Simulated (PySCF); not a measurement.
# C8H7NO: spin–spin coupling calculation

The run: spin–spin coupling calculation of C8H7NO, SMILES COc1cccc(C#N)c1. Method and program: B3LYP/6-31G* H:pcJ-1 indirect spin-spin coupling, non-relativistic, gas phase (PySCF 2.14.0).

The geometry comes from this level: GFN2-xTB.

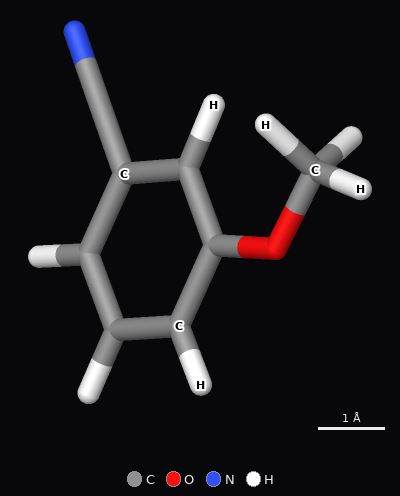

**Figure 1.** The structure (stick view, seen at a tilt). Bond lengths as drawn: C–C 1.38 to 1.41 Å, C–H 1.08 to 1.09 Å, C–N 1.15 Å and C–O 1.36 to 1.41 Å.

The input
```
{"job": {"xc": "B3LYP", "basis": {"default": "6-31G*", "H": "pcJ-1"}, "nuclei": ["H", "F", "P", "Si", "B"], "kind": "j"}, "charge": 0, "multiplicity": 1}
C      2.761377     0.581480     0.052850
O      1.994877    -0.584383    -0.138671
C      0.642149    -0.491397    -0.094726
C     -0.056704    -1.687876    -0.288860
C     -1.435900    -1.710672    -0.264077
C     -2.154425    -0.547219    -0.046832
C     -1.462624     0.645105     0.145893
C     -2.175443     1.846374     0.368080
N     -2.749431     2.822436     0.547880
C     -0.066997     0.682002     0.123768
H      3.800120     0.264938    -0.023728
H      2.588547     1.018015     1.041585
H      2.554065     1.330180    -0.718157
H      0.514460    -2.586908    -0.457595
H     -1.957702    -2.643377    -0.415547
H     -3.233298    -0.553961    -0.025785
H      0.429930     1.627295     0.277443
```

The first line tells a small driver script what to run in PySCF; the rest is the geometry in Å.

Hardware: 1 CPU thread, shared host.

Launched with:
```bash
OMP_NUM_THREADS=1 python <driver script> task.json out
```

What the program printed
```
coarse grid: 15176 points
cycle   1  E = -438.9964621781  dE =  1.782e+00  |g| = 6.701e-01  |ddm| = 4.442e+00
cycle   2  E = -438.7782295493  dE =  2.182e-01  |g| = 1.221e+00  |ddm| = 1.866e+00
cycle   3  E = -439.0794923050  dE = -3.013e-01  |g| = 2.637e-01  |ddm| = 1.335e+00
cycle   4  E = -439.0951958165  dE = -1.570e-02  |g| = 7.958e-02  |ddm| = 2.836e-01
cycle   5  E = -439.0964239189  dE = -1.228e-03  |g| = 2.754e-02  |ddm| = 8.997e-02
cycle   6  E = -439.0965830319  dE = -1.591e-04  |g| = 7.429e-03  |ddm| = 2.952e-02
cycle   7  E = -439.0965958657  dE = -1.283e-05  |g| = 1.710e-03  |ddm| = 8.127e-03
cycle   8  E = -439.0965965357  dE = -6.700e-07  |g| = 6.158e-04  |ddm| = 2.115e-03
final grid: 149472 points
cycle   9  E = -439.0160994471  dE = -5.040e-05  |g| = 6.909e-03  |ddm| = 4.728e-02
cycle  10  E = -439.0160921395  dE =  7.308e-06  |g| = 9.003e-03  |ddm| = 1.400e-02
cycle  11  E = -439.0161107457  dE = -1.861e-05  |g| = 2.423e-03  |ddm| = 9.054e-03
cycle  12  E = -439.0161119784  dE = -1.233e-06  |g| = 6.098e-04  |ddm| = 2.597e-03
cycle  13  E = -439.0161120496  dE = -7.118e-08  |g| = 2.373e-04  |ddm| = 6.771e-04
cycle  14  E = -439.0161120619  dE = -1.230e-08  |g| = 5.748e-05  |ddm| = 2.587e-04
cycle  15  E = -439.0161120626  dE = -7.564e-10  |g| = 2.099e-05  |ddm| = 7.813e-05
```

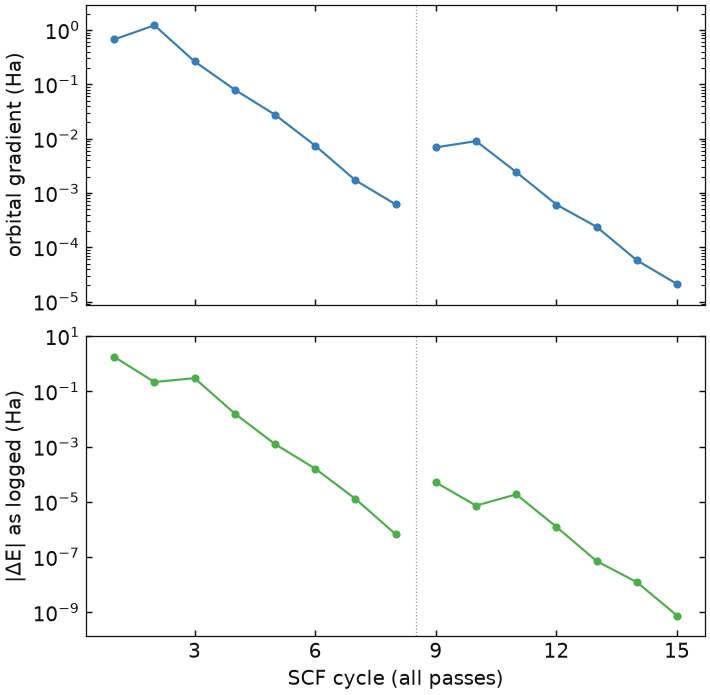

**Figure 2.** Convergence of the self-consistent field: orbital gradient and size of the energy change against the SCF cycle. The dotted line marks the change from a coarse to the final integration grid. The first 8 cycles use a coarse grid, the final grid takes over at cycle 9, and the field converges after 15 cycles in all.

```
converged SCF energy = -439.0161120626

Indirect spin-spin couplings (Hz)
  i      j    bonds     total        FC       PSO       DSO        SD
 10 H   11 H    2    -12.815   -12.226     1.970    -2.559         -
 10 H   12 H    2    -12.816   -12.228     1.970    -2.558         -
 10 H   13 H    5     -0.168     0.052     0.541    -0.761         -
 10 H   14 H    6     -0.257     0.054     0.650    -0.961         -
 10 H   15 H    7     -0.298     0.037     0.681    -1.016         -
 10 H   16 H    5     -0.429    -0.089     0.780    -1.120         -
 11 H   12 H    2     -9.259    -8.761     1.895    -2.394         -
 11 H   13 H    5     -0.430    -0.070     0.796    -1.156         -
 11 H   14 H    6     -0.347    -0.016     0.646    -0.977         -
 11 H   15 H    7     -0.398    -0.109     0.555    -0.843         -
 11 H   16 H    5      0.441    -0.299    -1.466     2.205         -
 12 H   13 H    5     -0.432    -0.071     0.799    -1.160         -
 12 H   14 H    6     -0.347    -0.015     0.647    -0.979         -
 12 H   15 H    7     -0.399    -0.110     0.555    -0.845         -
 12 H   16 H    5      0.437    -0.308    -1.479     2.224         -
 13 H   14 H    3      9.559     9.752     0.159    -0.351         -
 13 H   15 H    4      0.264     0.893     1.173    -1.803         -
 13 H   16 H    4      2.071     2.735     1.268    -1.932         -
 14 H   15 H    3      8.549     8.723     0.208    -0.382         -
 14 H   16 H    5     -0.185     0.448     1.174    -1.807         -
 15 H   16 H    4      0.606     1.234     1.191    -1.819         -
```

Key numbers

```csv
quantity,value
outcome,converged
total energy,−439.016112 hartree
HOMO,−6.57 eV
LUMO,−1.31 eV
dipole moment,4.00 D
wall time,48 s
peak memory,0.97 GiB
```

Hardware: one thread of Arm Neoverse V1. The machine was shared with other jobs.
